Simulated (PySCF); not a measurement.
**FH$_{9}$O$_{3}$Si$_{4}$ (SMILES F[SiH2]O[SiH](O[SiH3])O[SiH3]): density, localisation and related maps**

```xyz
17

F     1.0930   -0.8608   -2.0387
Si    2.1489   -1.1115   -0.8525
O     1.4077   -1.0360    0.5690
Si    0.2096   -0.3525    1.4215
O    -1.1913   -0.9811    0.9509
Si   -2.3281   -1.0797   -0.2087
O     0.2403    1.2389    1.1851
Si    0.0764    2.4291    0.0913
H     3.1106   -0.0307   -0.9739
H     2.5932   -2.4844   -0.9858
H     0.4324   -0.6399    2.8142
H    -1.7724   -0.7863   -1.5276
H    -2.7884   -2.4625   -0.0908
H    -3.3583   -0.1048    0.1563
H     0.3265    1.9457   -1.2661
H     1.0849    3.3996    0.5167
H    -1.2918    2.9290    0.2292
```

Geometry: GFN2-xTB.

Theory: PySCF, PBE0/pcSseg-1, SCF density, gas phase, non-relativistic.

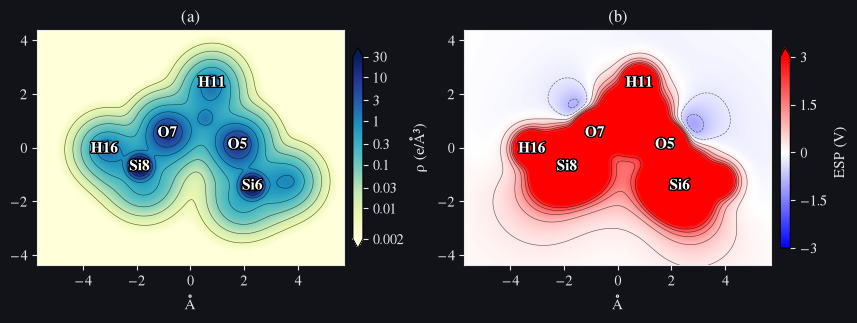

Figure 1. (a) total electron density; (b) electrostatic potential on the plane of atoms O7, Si8 and H16.

### Describe what can be read from this map.

Atoms in the plane: O, Si and H.
Si–O (1.63 Å): ρ at the midpoint is about 1.1 e/Å³.
Si–H (1.46 Å): the density is about 0.83 e/Å³ at the midpoint.
In this plane, outside the dense part of the molecule, the potential is most negative (−1.0 V) near O5.

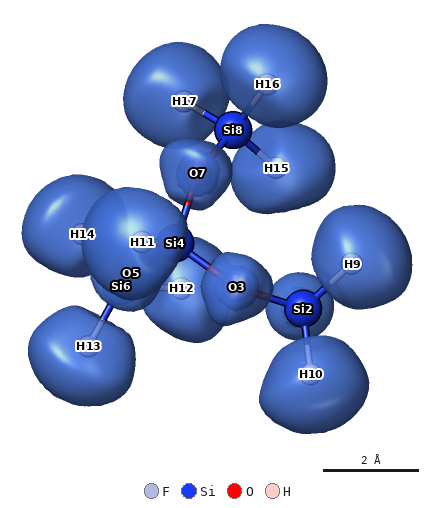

Figure 2. Isosurface of the ELF at 0.8 (blue), seen at a tilt. Only the valence region is drawn (cores and ρ < 0.01 e/Å³ removed).

### Describe the localisation domains.

At this value the surface marks out nine regions around hydrogen nuclei, one region wrapped around F (its lone pairs, merged into a ring or cap) and three regions wrapped around O (its lone pairs, merged into a ring or cap). Along the contacts the grid gives the following. Si–O (1.60 Å): the ELF peaks at about 0.85 between the atoms (a polar covalent bond). Si–F (1.61 Å): the ELF peaks at about 0.85 in the valence shell of F, 0.6 Å from its nucleus, and is about 0.50 at the midpoint.

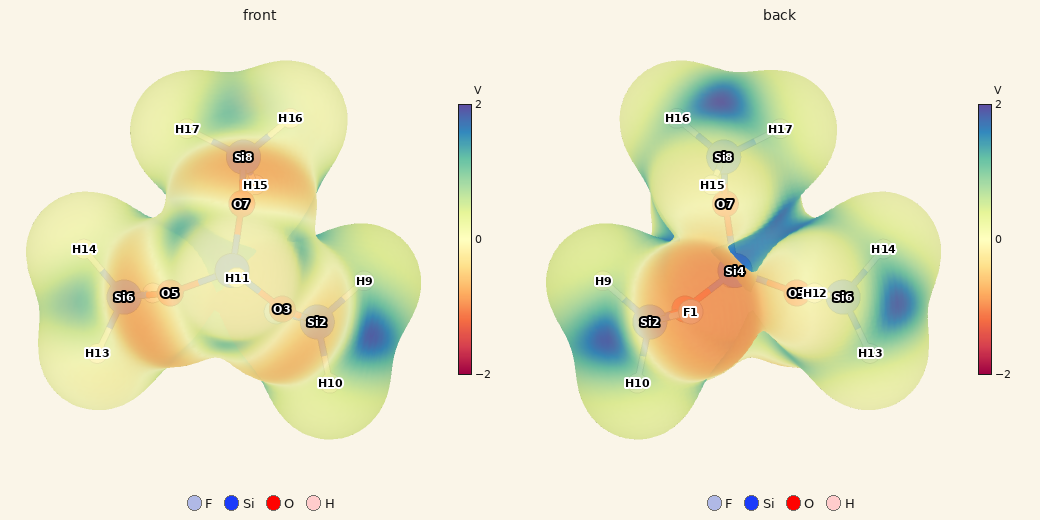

Figure 3. The molecular electrostatic potential painted on the density surface at 0.002 e/bohr³, seen from the front and from behind; red is negative and blue positive.

### Describe the electrostatic potential map.

The most negative region (about −1.0 V) lies over F1, the most positive (about +1.8 V) over Si2, Si6 and Si8.

### What dipole moment does the calculation give?

Its dipole moment is 0.81 D.

Run time: the PBE0/pcSseg-1 NMR shielding run behind this (17 atoms in its input) needed 83 s of wall time on one thread of Arm Neoverse N1, with a peak memory of 0.94 GiB. The host was shared with other jobs.
